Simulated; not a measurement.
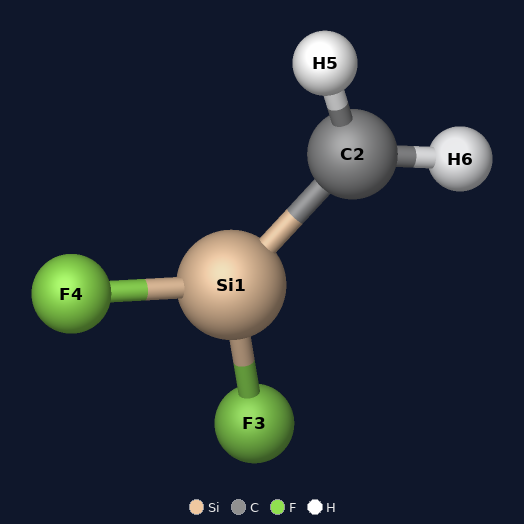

The atoms are numbered. The computed structure is the end point of a PBE0-D4/def2-TZVP optimisation.

> What is the geometry at C2?

C2 has 3 neighbours (Si1 at 1.67, H5 at 1.08, H6 at 1.08 Å); the arrangement is trigonal planar.

> Describe the coordination of atom 1.

Si1 has 3 neighbours (C2 at 1.67, F3 at 1.57, F4 at 1.57 Å); the arrangement is trigonal planar.

Time and hardware: the PBE0-D4/def2-TZVP relaxation behind this (6 atoms in its input) took 6.5 s of wall time on 2 threads of AMD EPYC 9R45. The host was shared with other jobs. The program was a development build.
